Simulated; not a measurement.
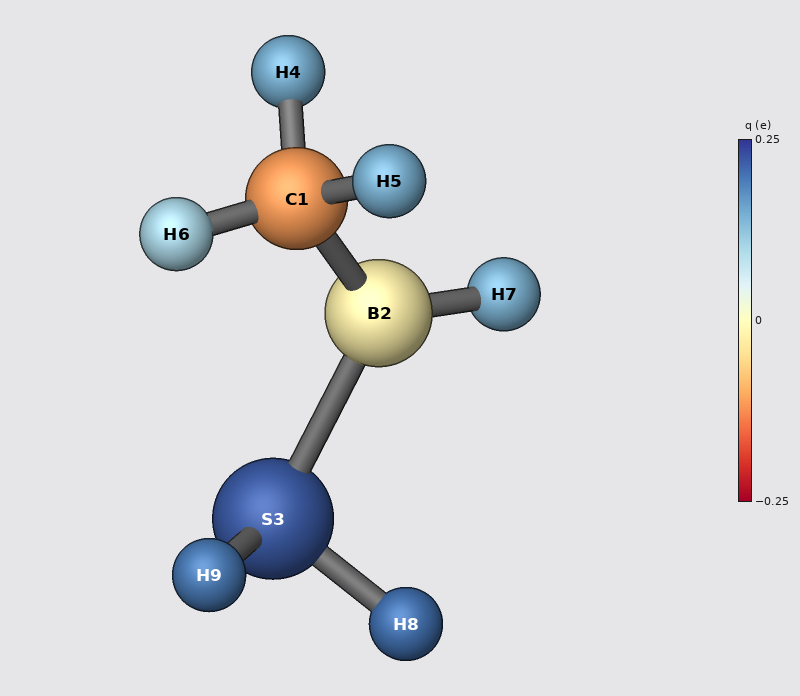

Atoms are coloured by their Mulliken charges. Charge +1, singlet. The geometry was computed by an optimisation with PBE-D4/def2-SVP. No frequency run is at hand to confirm it as a minimum. Level of theory: RKS PBE-D4/def2-SVP.

List the Mulliken charges.

| atom | value (e) |
| --- | --- |
| C1 | −0.11 |
| B2 | −0.02 |
| S3 | 0.22 |
| H4 | 0.14 |
| H5 | 0.14 |
| H6 | 0.10 |
| H7 | 0.14 |
| H8 | 0.20 |
| H9 | 0.19 |

Mulliken values depend strongly on the basis set and can even reverse the polarity of a bond.

Cost: the run behind this (9 atoms in its input) needed 9.5 s of wall time on 2 threads of Arm Neoverse V2. The host was shared, and the program was a development build.
